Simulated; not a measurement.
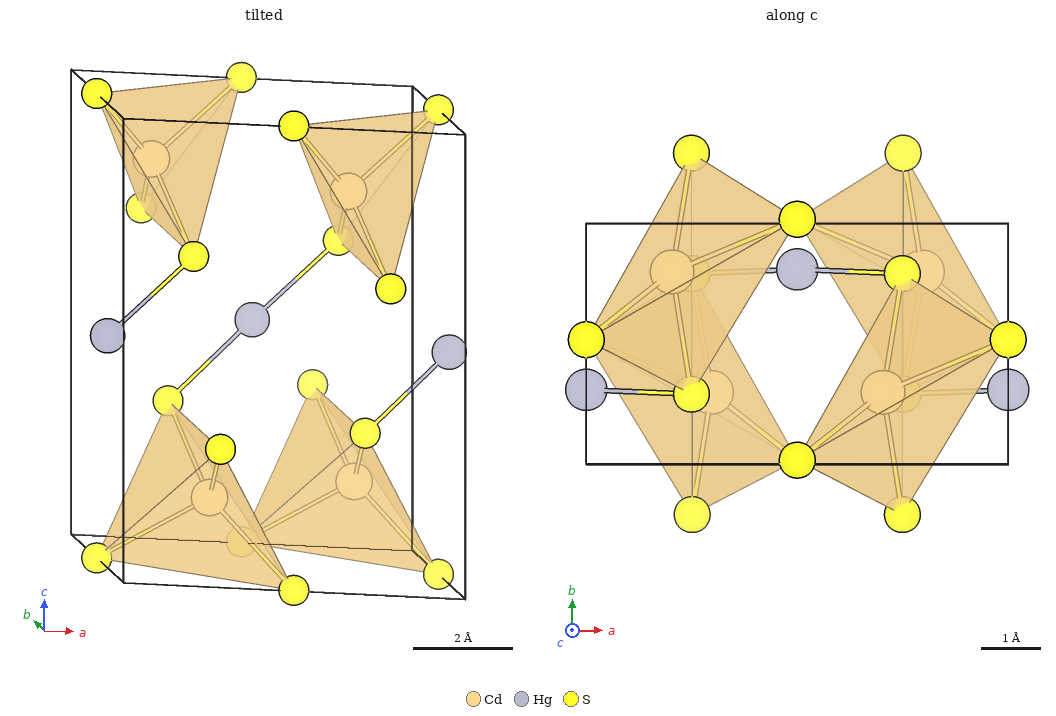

Drawn in the polyhedral manner and seen slightly off an axis and along the c axis. The lines enclose the conventional unit cell; boundary atoms appear with their images. Some neighbours outside the box are added.

Cd2HgS3, space group C2 (No. 5), a = 7.246 Å, b = 4.111 Å, c = 9.755 Å, α = 90.00°, β = 96.53°, γ = 90.00°. The initial geometry was a structure type filled with these elements by a generator (whether the compound takes this form wasn't checked). Earlier steps of the study, as a rule a relaxation of our own, may have changed the cell and positions, so they can lie some per cent off the listed ones. The program was used for an electronic-structure calculation on it.

This one geometry was computed with an electronic-structure code (DFT, plane waves, PAW) at three levels of theory: LDA, PBE and r2SCAN.

Question: Which level gives the highest pressure at this volume, and what does that say about its equilibrium volume?

Answer: Highest: PBE (0.0 GPa), which points to the largest equilibrium volume. Lowest, with the smallest volume: LDA (-5.4 GPa). Levels within 0.5 GPa of each other can't be told apart.

Question: How does the band gap change with the level of theory?

Answer: LDA: a gap of 0.87 eV, indirect; PBE: a gap of 1.04 eV, indirect; r2SCAN: a gap of 1.42 eV, indirect.

Question: Collect the results in a table.

Answer:
| level | cutoff (eV) | k-mesh of the run's cell | gap (eV) | pressure (GPa) |
| --- | --- | --- | --- | --- |
| LDA | 420 | 8×8×4 | 0.87 | -5.4 |
| PBE | 420 | 8×8×4 | 1.04 | 0.0 |
| r2SCAN | 500 | 8×8×4 | 1.42 | -1.7 |

Gaps are taken on the k-mesh, the band path or extra points of each run.

Wall time of the runs with 6 atoms in the input: LDA single point, 40 s; PBE single point, 40 s; r2SCAN single point, 57 s. They ran on 4 threads of Intel Xeon 6975P-C (Granite Rapids). Launch command: `dft run input.yaml --threads 4 --pin off --max-ram 8192MiB --backend cpu --events-out ev --progress --plain --runs-dir out`. Each time covers all that its run computed. The hosts were shared, so the times are rough. The program was a development build.
